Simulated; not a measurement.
**Mo2NOS MXene monolayer in a perpendicular field**

What dipole does a perpendicular field induce in the Mo2NOS MXene monolayer? A positive field points along +c.

Program: an electronic-structure code. Level of theory: plane-wave DFT, PBE-D3(BJ), built-in PAW. Results are calculated unless marked as measured.

## (1) Set-up

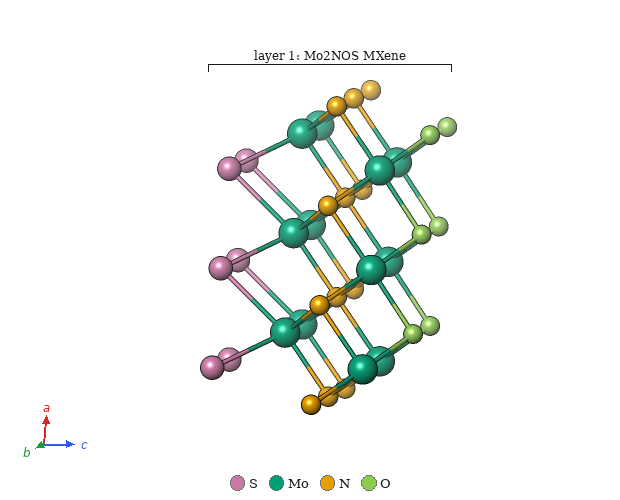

Start, viewed from the side, with the c axis across the page; sulfur pink, molybdenum teal, nitrogen orange, oxygen green. 3×2×1 cells are drawn. Some periodic images of atoms are drawn too.

The cell holds 5 atoms: 1 S, 2 Mo, 1 N and 1 O. Cell: a = 2.953 Å, b = 2.953 Å, c = 41.401 Å, α = 90.0°, β = 90.0°, γ = 120.0°. Vacuum lies along c.

Structure file:

```cif
data_structure
_symmetry_space_group_name_H-M 'P 1'
_symmetry_Int_Tables_number 1
_cell_length_a 2.9532
_cell_length_b 2.9532
_cell_length_c 41.4012
_cell_angle_alpha 90.000
_cell_angle_beta 90.000
_cell_angle_gamma 120.000
_cell_volume 312.71
loop_
_atom_site_label
_atom_site_type_symbol
_atom_site_fract_x
_atom_site_fract_y
_atom_site_fract_z
_atom_site_occupancy
S1 S 0.33333 0.66667 0.43719 1
Mo2 Mo 0.66667 0.33333 0.47921 1
N3 N 0.00000 0.00000 0.50735 1
Mo4 Mo 0.33333 0.66667 0.53550 1
O5 O 0.66667 0.33333 0.56281 1
```

## (2) Relaxation

The starting cell is a guess, so the in-plane lattice and the atoms are relaxed first, with the slab cut off from its images along the normal.

Input file input.yaml:

```yaml
crystal:
  lattice:
    - [2.953236, 0.0, 0.0]
    - [-1.476618, 2.5575773994, 0.0]
    - [0.0, 0.0, 41.4012251639]
  atoms:
    - { symbol: S, position: [0.3333333333, 0.6666666667, 0.4371851299] }
    - { symbol: Mo, position: [0.6666666667, 0.3333333333, 0.4792079784], spin: 1.0 }
    - { symbol: "N", position: [0.0, 0.0, 0.5073537214] }
    - { symbol: Mo, position: [0.3333333333, 0.6666666667, 0.5354994645], spin: 1.0 }
    - { symbol: O, position: [0.6666666667, 0.3333333333, 0.5628148701] }
  periodic: [true, true, false]
magnetization:
  spin_polarized: true
kpoints:
  mp_grid: { grid: [12, 12, 1] }
hamiltonian:
  xc: pbe
  dispersion: d3bj
scf:
  occupations: { method: fermi_dirac, width: 0.05 }
  convergence: { dr2_threshold: 1.0e-09 }
relax:
  f_tol: 0.004
  max_steps: 90
  cell: {}
output:
  write_potential: true
  write_density: true
  volumetric_format: npy
```

Run with:

```bash
dft run input.yaml --threads 2 --pin off --max-ram 3072MiB --backend cpu --events-out ev --progress --plain --runs-dir out
```

Numbers of over 12 decimals in the logs are rounded to 6 here.

Log:

```text
Warning: relax.cell: scf.convergence.dr2_threshold = 1e-9 eV is looser than the 2.16377859689e-10 eV advised for a relaxation that steers and ends on the stress (1e-10 eV for each atom of the cell: 5, times the square of relax.cell.stress_2d_tol = 0.05 N/m over 15.2 Å (the atoms' height at the walk's start and 5 Å past either face), 3.289e-2 GPa, over a crystal's default 0.05). What an SCF threshold leaves in a stress goes as its square root, and in the free energy as the threshold itself, and one threshold admits the most on a small cell: [figures from the program's tests cut] Set scf.convergence.dr2_threshold to 2.16377859689e-10 eV or tighter. [rest of the remark cut]
Engine: dft, x86_64-unknown-linux-gnu
Pseudopotentials: kind: paw
Pseudopotential: S, paw, valence charge 6, recommended cutoff 420 eV (normal), S.paw
Pseudopotential: Mo, paw, valence charge 14, recommended cutoff 420 eV (normal), Mo.paw
Pseudopotential: N, paw, valence charge 5, recommended cutoff 420 eV (normal), N.paw
Pseudopotential: O, paw, valence charge 6, recommended cutoff 420 eV (normal), O.paw
Functional definition: PBE
  parameter kappa = 0.804
  parameter beta = 0.066725
  exchange = pbe_x(kappa = kappa, mu = beta*pi^2/3)
  correlation = pbe_c(beta = beta)
Crystal: 5 atoms, lattice volume = 312.709 Å³
Basis set: ecut = 420 eV, 6031 PW (Γ), exchange–correlation on 40×40×576 points (8 copies of the dense FFT grid, shifted against one another)
Bands: 29, of which v1, the nominal top of the filled ones, is band 23 counted from 1 (22 counted from 0)
Symmetry: 6 space group operations
Space group: P3m1 (ITA 156), of the structure as read, at distance tolerance 6.8e-5 Å
Magnetic group: BNS 156.49 (UNI 1279), of the structure as read, at distance tolerance 6.8e-5 Å
k-points: 19 of 144 (time reversal used)
Non-local potential: S, projectors of the file, l = 0: 2, l = 1: 2, l = 2: 2
Non-local potential: Mo, projectors of the file, l = 0: 3, l = 1: 2, l = 2: 2, l = 3: 1
Non-local potential: N, projectors of the file, l = 0: 2, l = 1: 2, l = 2: 1
Non-local potential: O, projectors of the file, l = 0: 2, l = 1: 2, l = 2: 1
PAW form: soft (Blöchl's): semilocal exchange-correlation on the pseudo side does not see the compensation charge
PAW one-centre angular grid: S, 110 points (default); XC on 64 Gauss nodes
PAW one-centre angular grid: Mo, 590 points (default); XC on 64 Gauss nodes
PAW one-centre angular grid: N, 110 points (default); XC on 64 Gauss nodes
PAW one-centre angular grid: O, 110 points (default); XC on 64 Gauss nodes
Initial density: superposition of atomic densities (neutral atoms: chi_scale 0, normalization atom)
Starting moments: Σ|m| = 2 μB on 2 of 5 sites
Initial wavefunctions: pseudopotential atomic-orbital guess
Functional: x = pbe(κ = 0.804, μ = 0.219515), c = pbe(β = 0.066725)
SCF iter   1: F=—  HF=-11773.221089 eV  |F-HF|=—  |Δ(HF+E_count)|=         —  Δρ=4.13e-2 (↑4.13e-2 ↓3.61e-2)  dr2=2.29e1  dr2_m=9.93e-2  M=1.054 μB ∫|m|=1.180 μB  β_m=0.30  ethr=3.10e-3  ⟨swp⟩=17.7  Hψ=10013  notcnv=0
Mixer restart at iter 1: flushing history
preconditioner: auto → LDOS  [metal: Δε(μ)=0.009 eV  Ē_g=10.712 eV  σ=0.050 eV  W_gap=0.04  n_scr=26 (ndim 8)  ℏωp=11.3 eV  f_vac=0.787  D(μ)=2.94/eV (n_scr^D=16)]
spin=Collinear: LDOS preconditioning applied to the charge; magnetization (m = ρ↑ − ρ↓) channel mixes plain (no charge-response kernel on spin).
SCF iter   2: F=—  HF=-11769.594346 eV  |F-HF|=—  |Δ(HF+E_count)|=    3.63e0  Δρ=2.71e-2 (↑2.71e-2 ↓2.36e-2)  dr2=1.06e1  dr2_m=5.56e-2  M=0.960 μB ∫|m|=1.093 μB  β_m=0.55  ethr=3.10e-3  ⟨swp⟩=3.9  Hψ=3175  notcnv=0  defer=24
SCF iter   3: F=—  HF=-11767.333822 eV  |F-HF|=—  |Δ(HF+E_count)|=    2.26e0  Δρ=4.95e-3 (↑4.95e-3 ↓4.93e-3)  dr2=3.13e-1  dr2_m=9.36e-3  M=0.708 μB ∫|m|=0.815 μB  β_m=0.62  ethr=3.10e-3  ⟨swp⟩=4.4  Hψ=3303  notcnv=0  defer=24
SCF iter   4: F=—  HF=-11767.350696 eV  |F-HF|=—  |Δ(HF+E_count)|=   1.69e-2  Δρ=1.83e-3 (↑1.83e-3 ↓1.51e-3)  dr2=1.28e-2  dr2_m=4.67e-3  M=0.609 μB ∫|m|=0.687 μB  β_m=0.67  ethr=6.97e-4  ⟨swp⟩=4.3  Hψ=2871  notcnv=0  defer=9
SCF iter   5: F=—  HF=-11767.383812 eV  |F-HF|=—  |Δ(HF+E_count)|=         —  Δρ=2.52e-3 (↑2.52e-3 ↓2.51e-3)  dr2=1.56e-3  dr2_m=1.77e-2  M=0.330 μB ∫|m|=0.374 μB  β_m=0.67  ethr=2.84e-5  ⟨swp⟩=4.0  Hψ=3117  notcnv=0  defer=9
SCF iter   6: F=—  HF=-11767.383984 eV  |F-HF|=—  |Δ(HF+E_count)|=   1.72e-4  Δρ=1.56e-3 (↑1.46e-3 ↓1.56e-3)  dr2=4.00e-4  dr2_m=6.46e-3  M=0.241 μB ∫|m|=0.270 μB  β_m=0.83  ethr=3.47e-6  ⟨swp⟩=3.4  Hψ=2680  notcnv=0  defer=9
SCF iter   7: F=—  HF=-11767.385121 eV  |F-HF|=—  |Δ(HF+E_count)|=   1.14e-3  Δρ=4.98e-4 (↑4.98e-4 ↓4.27e-4)  dr2=9.20e-4  dr2_m=5.48e-4  M=0.091 μB ∫|m|=0.099 μB  β_m=0.77  ethr=8.89e-7  ⟨swp⟩=4.5  Hψ=3190  notcnv=0  defer=9
SCF iter   8: F=—  HF=-11767.385107 eV  |F-HF|=—  |Δ(HF+E_count)|=   1.45e-5  Δρ=2.18e-4 (↑2.18e-4 ↓1.96e-4)  dr2=3.21e-5  dr2_m=1.18e-4  M=0.044 μB ∫|m|=0.047 μB  β_m=0.89  ethr=8.89e-7  ⟨swp⟩=3.8  Hψ=2685  notcnv=0  defer=9
SCF iter   9: F=—  HF=-11767.385207 eV  |F-HF|=—  |Δ(HF+E_count)|=   1.00e-4  Δρ=5.02e-5 (↑5.02e-5 ↓4.62e-5)  dr2=9.49e-6  dr2_m=4.98e-6  M=-0.001 μB ∫|m|=0.003 μB  β_m=0.88  ethr=7.14e-8  ⟨swp⟩=4.9  Hψ=3468  notcnv=0  defer=9
SCF iter  10: F=—  HF=-11767.385230 eV  |F-HF|=—  |Δ(HF+E_count)|=   2.31e-5  Δρ=2.56e-5 (↑2.56e-5 ↓2.10e-5)  dr2=1.85e-6  dr2_m=1.31e-6  M=-0.003 μB ∫|m|=0.003 μB  β_m=0.84  ethr=2.11e-8  ⟨swp⟩=3.0  Hψ=2534  notcnv=0  defer=9
SCF iter  11: F=—  HF=-11767.385231 eV  |F-HF|=—  |Δ(HF+E_count)|=   8.24e-7  Δρ=4.47e-6 (↑4.47e-6 ↓4.39e-6)  dr2=2.89e-7  dr2_m=3.29e-8  M=0.000 μB ∫|m|=0.000 μB  β_m=0.80  ethr=4.11e-9  ⟨swp⟩=3.2  Hψ=2542  notcnv=0  defer=9
SCF iter  12: F=—  HF=-11767.385231 eV  |F-HF|=—  |Δ(HF+E_count)|=   1.42e-7  Δρ=2.47e-6 (↑2.28e-6 ↓2.47e-6)  dr2=2.21e-8  dr2_m=1.19e-8  M=0.000 μB ∫|m|=0.000 μB  β_m=0.77  ethr=6.41e-10  ⟨swp⟩=3.4  Hψ=2425  notcnv=0  defer=9
SCF iter  13: F=—  HF=-11767.385231 eV  |F-HF|=—  |Δ(HF+E_count)|=   3.01e-8  Δρ=7.22e-7 (↑7.22e-7 ↓6.58e-7)  dr2=5.85e-10  dr2_m=1.19e-9  M=0.000 μB ∫|m|=0.000 μB  β_m=0.88  ethr=4.91e-11  ⟨swp⟩=3.6  Hψ=2741  notcnv=0  defer=9
SCF iter  14: F=—  HF=-11767.385231 eV  |F-HF|=—  |Δ(HF+E_count)|=   1.86e-8  Δρ=2.27e-7 (↑2.27e-7 ↓2.24e-7)  dr2=3.98e-10  dr2_m=6.42e-11  M=0.000 μB ∫|m|=0.000 μB  β_m=0.82  ethr=1.30e-12  ⟨swp⟩=4.8  Hψ=3469  notcnv=0  defer=9
[...]
relax step   4: F+E_penalty+E_count = -11767.96007243 eV  Δ(F+E_penalty+E_count) = -2.613e-2 eV  max|allowed force component| = 9.537e-1 eV/Å  Δτ_max = 0.1973 Å  P = +0.885 N/m  Ω = 305.307 Å³  energy of the carried Pulay correction = +3.255e-3 eV  fix = [c, alpha, beta]  reactions: c +0.000 N/m  (11 SCF iters, accepted)
[...]
relax step   5: F+E_penalty+E_count = -11768.00710246 eV  Δ(F+E_penalty+E_count) = -4.703e-2 eV  max|allowed force component| = 1.460e-1 eV/Å  Δτ_max = 0.1111 Å  P = -1.331 N/m  Ω = 315.930 Å³  energy of the carried Pulay correction = -1.393e-3 eV  fix = [c, alpha, beta]  reactions: c -0.000 N/m  (11 SCF iters, accepted)
[...]
relax step   6: F+E_penalty+E_count = -11768.01423569 eV  Δ(F+E_penalty+E_count) = -7.133e-3 eV  max|allowed force component| = 6.213e-2 eV/Å  Δτ_max = 0.0262 Å  P = -0.160 N/m  Ω = 312.318 Å³  energy of the carried Pulay correction = +1.699e-4 eV  fix = [c, alpha, beta]  reactions: c -0.000 N/m  (10 SCF iters, accepted)
[...]
relax step   7: F+E_penalty+E_count = -11768.01479878 eV  Δ(F+E_penalty+E_count) = -5.631e-4 eV  max|allowed force component| = 4.221e-2 eV/Å  Δτ_max = 0.0058 Å  P = +0.077 N/m  Ω = 311.589 Å³  energy of the carried Pulay correction = +4.875e-4 eV  fix = [c, alpha, beta]  reactions: c +0.000 N/m  (8 SCF iters, accepted)
[...]
relax step   8: F+E_penalty+E_count = -11768.01480158 eV  Δ(F+E_penalty+E_count) = -2.799e-6 eV  max|allowed force component| = 2.815e-3 eV/Å  Δτ_max = 0.0013 Å  P = -0.013 N/m  Ω = 311.738 Å³  energy of the carried Pulay correction = +4.226e-4 eV  fix = [c, alpha, beta]  reactions: c -0.000 N/m  (7 SCF iters, accepted)
Initial wavefunctions: pseudopotential atomic-orbital guess (no wavefunctions were taken with the density)
iter 1 solved again at ethr=1.34e-7 eV; its pass at ethr=3.10e-3 eV (dr2=6.02e-5 eV) is discarded
SCF iter   1: F=—  HF=-11768.014192 eV  |F-HF|=—  |Δ(HF+E_count)|=         —  Δρ=4.37e-6 (↑4.37e-6 ↓4.36e-6)  dr2=4.06e-8  dr2_m=2.52e-11  M=-0.000 μB ∫|m|=0.000 μB  β_m=0.65  ethr=1.34e-7  ⟨swp⟩=7.6  Hψ=16406  notcnv=0
spin=Collinear: LDOS preconditioning applied to the charge; magnetization (m = ρ↑ − ρ↓) channel mixes plain (no charge-response kernel on spin).
SCF iter   2: F=—  HF=-11768.014380 eV  |F-HF|=—  |Δ(HF+E_count)|=   1.88e-4  Δρ=1.45e-6 (↑1.44e-6 ↓1.45e-6)  dr2=8.07e-9  dr2_m=9.04e-12  M=-0.000 μB ∫|m|=0.000 μB  β_m=0.54  ethr=9.03e-11  ⟨swp⟩=5.6  Hψ=4142  notcnv=0
SCF iter   3: F=—  HF=-11768.014380 eV  |F-HF|=—  |Δ(HF+E_count)|=   2.25e-8  Δρ=6.72e-7 (↑6.69e-7 ↓6.72e-7)  dr2=1.25e-9  dr2_m=3.64e-12  M=-0.000 μB ∫|m|=0.000 μB  β_m=0.70  ethr=1.79e-11  ⟨swp⟩=3.4  Hψ=2147  notcnv=0
SCF iter   4: F=-11768.014380 eV  HF=-11768.014380 eV  |F-HF|=8.91e-10  |Δ(HF+E_count)|=   2.79e-9  Δρ=9.64e-8 (↑9.52e-8 ↓9.64e-8)  dr2=2.42e-10  dr2_m=5.67e-13  M=-0.000 μB ∫|m|=0.000 μB  ethr=2.22e-12  ⟨swp⟩=15.0  Hψ=10644  notcnv=0
the starting moments were not kept: the SCF closed with an absolute magnetisation of 3.4e-6 μB, where they sum to 2 μB in size (2 sites). That is at most 0.1 of that sum. Measured as dr2_m measures the in/out step, that magnetisation stands 1.7e-12 eV from none, at or under the dr2_threshold of 1.0e-9 eV: it is no larger than a step whose dr2_m would equal this threshold.
SCF 9 converged in 4 iterations: F = -11768.014380 eV  dr2 = 2.42e-10
relax step   9: F+E_penalty+E_count = -11768.01438041 eV  Δ(F+E_penalty+E_count) = +4.212e-4 eV  max|allowed force component| = 2.851e-3 eV/Å  Δτ_max = 0.0000 Å  P = -0.020 N/m  Ω = 311.738 Å³  fix = [c, alpha, beta]  reactions: c -0.000 N/m  stress off target by 2.00e-2 N/m on what of the cell is left free  SCF on the basis re-selected at this cell (its energy is not comparable with the rows above)  (4 SCF iters)
basis re-selected at this cell: Δ(F+E_penalty+E_count) = +4.212e-4 eV, ΔP = -0.007 N/m vs the last step (what re-selecting the basis moved, of the pressure what is left beyond the Pulay correction that the steps carried, after the strain that the cell walked since its last selection, with what the two solves' SCF thresholds leave and, on support functions, any second-order correction that the steps lacked; it is no m [...]
WARN: The output density's exchange-correlation potential varies sharply where the density is thin. Do not read a vacuum level from v_tot or v_xc, or from such a field of the output density. On a cell that repeats whose density bears no net charge and no dipole along the vacuum's axis use v_es (v_loc + v_h of the components); under efield.dipole_correction with no amplitude use v_es + v_field, which holds any externa [...]
SCF converged after 4 iterations
Magnetization: -0.0000 μB (22.5000 up, 22.5000 down)
Absolute magnetization: 0.0000 μB (∫|ρ↑−ρ↓|, with the PAW one-centre terms)
Spin contamination: 0.0000 ħ² per cell (⟨S²⟩ above its minimum at these occupations)
Per-site moments (μB) at R_I (Å): [(1.1493287792722397e-7, 0.977582), (-8.623812151343538e-7, 0.923263), (-1.0431582229131916e-7, 0.885769), (-1.0887460981879655e-6, 0.847797), (-6.846254122072944e-8, 0.847797)]
Free energy (F): -11768.014380 eV
Harris-Foulkes:  -11768.014380 eV  (|F-HF|=8.91e-10)
Internal energy: -11767.987190 eV  (E = F + TS)
E sigma→0 (E₀):  -11768.000785 eV
Entropy (-TS):   -0.027190 eV (-5.438 meV/atom)
Fermi energy:    -5.706897 eV
--- Per-component energies (eV) ---
  E_band       = -1133.434600
  E_kinetic    = 1297.709650
  E_local      = -201940.848497  (includes V_loc(G=0)·N_el)
  E_nonlocal   = 407.055866
  E_hartree    = 100082.958961
  E_xc         = -598.712176
  E_vxc        = -717.167646  (∫ρ·V_xc dr)
  E_paw        = -7287.112345  (= ΣΔE_a)
  E_vpaw       = -346.102877  (= ΣTr[D̂ρ^β])
  E_aug_tail   = 0.002621  (compensation charges beyond the density's cutoff)
  E_ewald      = 96272.564286
  E_disp       = -1.605557  (pairwise vdW)
  E_smearing   = -0.027190  (= −TS)
  E_closure    = -0.000000  (closes the sum)
  Σ components = -11768.014380   (vs F -11768.014380, Δ=0.00e0)
--- Forces (eV/Å), atoms counted from 1 ---
  atom   1  S      0.00000000    -0.00000000     0.00020899
  atom   2  Mo     0.00000000     0.00000000     0.00059166
  atom   3  N      0.00000000    -0.00000000     0.00105412
  atom   4  Mo     0.00000000    -0.00000000     0.00099891
  atom   5  O     -0.00000000    -0.00000000    -0.00285031
  max |Σ_I F_I| component: 3.37e-6 eV/Å
--- 2D stress c σ (N/m, compression-positive) ---
       -0.019965      -0.000000       0.000000
       -0.000000      -0.019965       0.000000
        0.000000       0.000000      -0.000000
  P = ½ c Tr σ = -0.0200 N/m
--- Band table (eV; the first three rows and the last of 38) ---
  k-point 0 ↑: bands = [... 19 lower, -7.2484, -7.2484, -6.5516, -6.5516, -5.8324, -5.8324, -5.2335, -3.1795, ... 2 higher]
  k-point 1 ↑: bands = [... 19 lower, -7.5558, -7.3613, -6.3292, -6.1821, -5.8909, -5.7738, -5.1551, -3.3977, ... 2 higher]
  k-point 2 ↑: bands = [... 19 lower, -7.7675, -7.4946, -6.3202, -6.0621, -5.8281, -5.2025, -4.8943, -3.4769, ... 2 higher]
  k-point 18 ↓: bands = [... 19 lower, -9.6829, -6.1036, -5.5124, -5.1959, -4.8744, -4.8360, -4.2896, -2.9197, ... 2 higher]
  the weakly bound empty levels are not read free of the cell's end (no_gap_told)
--- Relaxed structure (8 steps of the walk, 8 accepted, 1 SCFs on fresh bases) ---
  F+E_penalty+E_count = -11768.01438041 eV   max|allowed force component| = 2.851e-3 eV/Å   (the final SCF, on the basis selected at the relaxed cell)
  cell:  # Å, volume = 311.7379 Å³
    - [2.948648, 0, 0]
    - [-1.474324, 2.553604, 0]
    - [0, 0, 41.4012251639]
  atoms:
    - { symbol: S, position: [0.333333, 0.666667, 0.433289] }
    - { symbol: Mo, position: [0.666667, 0.333333, 0.473111] }
    - { symbol: N, position: [0, 0, 0.508209] }
    - { symbol: Mo, position: [0.333333, 0.666667, 0.539820] }
    - { symbol: O, position: [0.666667, 0.333333, 0.567633] }
```

Run time: 1.8 min. Hardware: 2 threads of AMD EPYC 9R14 (Zen 4), shared host; peak memory 0.77 GiB.

Relaxation path:

| step | energy less that of the first step (eV) | largest force component (eV/Å) | volume (Å³) |
| --- | --- | --- | --- |
| 1 | 0.0000 | 3.4038 | 312.71 |
| 2 | -0.4573 | 1.2323 | 330.91 |
| 3 | -0.5487 | 0.6497 | 326.21 |
| 4 | -0.5748 | 0.9537 | 305.31 |
| 5 | -0.6219 | 0.1460 | 315.93 |
| 6 | -0.6290 | 0.0621 | 312.32 |
| 7 | -0.6296 | 0.0422 | 311.59 |
| 8 | -0.6296 | 0.0028 | 311.74 |
| 9* | -0.6291 | 0.0029 | 311.74 |

Relaxation steps marked * repeat the geometry before them on a plane-wave basis chosen anew for their cell, so energy and pressure can jump there.

Forces are held to the 6 operations that the run works with; a distortion that breaks them can't arise in this run.

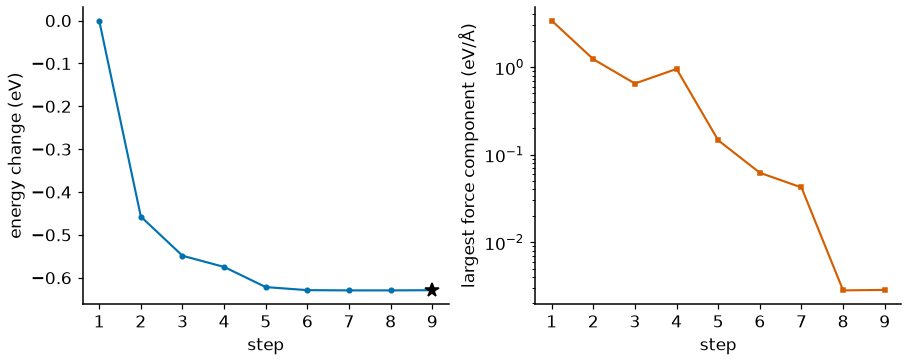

Energy and largest force along the relaxation. Stars mark steps on a basis chosen anew.

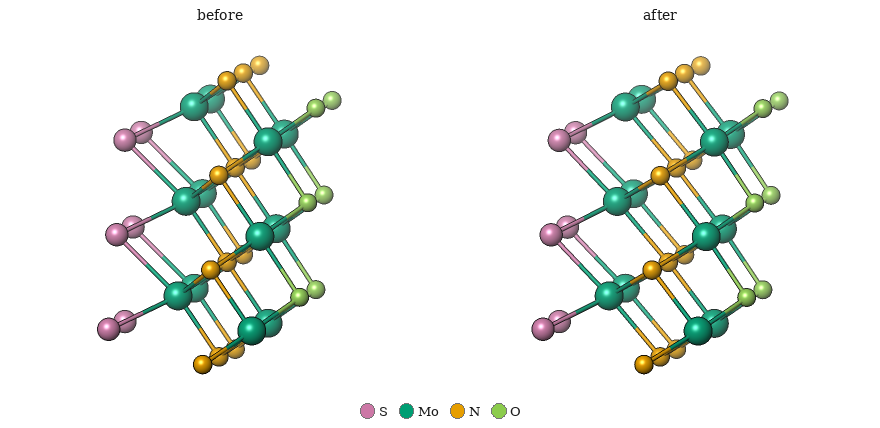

Before and after, at one scale.

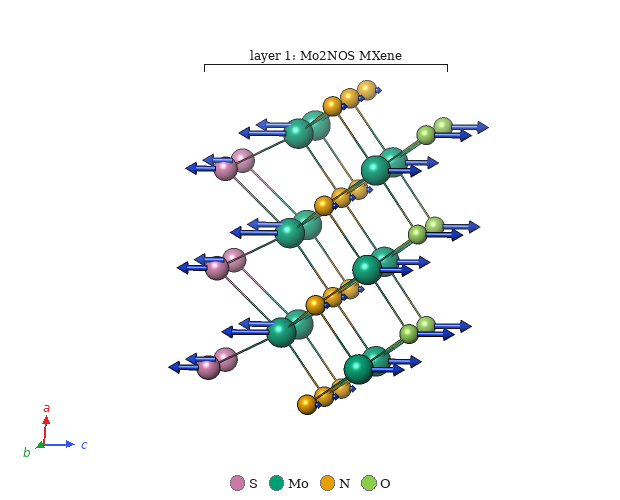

Displacements in the relaxation, exaggerated, measured against the changing cell; the longest in the cell stands for 0.25 Å. 3×2×1 cells are drawn. Some periodic images of atoms are drawn too.

| cell as run | before | after | change |
| --- | --- | --- | --- |
| a (Å) | 2.953 | 2.949 | -0.2 % |
| b (Å) | 2.953 | 2.949 | -0.2 % |

The atoms that moved most (Å, along periodic axes as changes of fractional coordinates times the final cell, across vacuum about the mean position):

| atom | dx | dy | dz | length |
| --- | --- | --- | --- | --- |
| Mo2 | 0.000 | 0.000 | -0.252 | 0.252 |
| O5 | 0.000 | 0.000 | 0.199 | 0.199 |
| Mo4 | 0.000 | 0.000 | 0.179 | 0.179 |
| S1 | 0.000 | 0.000 | -0.161 | 0.161 |
| N3 | 0.000 | 0.000 | 0.035 | 0.035 |

Final coordinates:

```cif
data_structure
_symmetry_space_group_name_H-M 'P 1'
_symmetry_Int_Tables_number 1
_cell_length_a 2.9486
_cell_length_b 2.9486
_cell_length_c 41.4012
_cell_angle_alpha 90.000
_cell_angle_beta 90.000
_cell_angle_gamma 120.000
_cell_volume 311.74
loop_
_atom_site_label
_atom_site_type_symbol
_atom_site_fract_x
_atom_site_fract_y
_atom_site_fract_z
_atom_site_occupancy
S1 S 0.33333 0.66667 0.43329 1
Mo2 Mo 0.66667 0.33333 0.47311 1
N3 N 0.00000 0.00000 0.50821 1
Mo4 Mo 0.33333 0.66667 0.53982 1
O5 O 0.66667 0.33333 0.56763 1
```

This step gave:

* energy at zero smearing: -11768.0008 eV

The lattice constant a goes from 2.953 to 2.949 Å.

(Part 1 of 2 ends here.)

[Logs are printed without paths, hosts, clocks, repeated set-up lines and the standing remarks that a program may print on its own settings, such as how far it seeks lower states.]

[Hosts, paths, dates, database ids (printed as entryN), source tags and the programs' standing remarks are cut or masked in the printed files.]

[Maps of the electrostatic potential energy from the program leave out the sawtooth potential of an applied field or a dipole correction, so their vacuum need not be flat; planar profiles and work functions include it.]
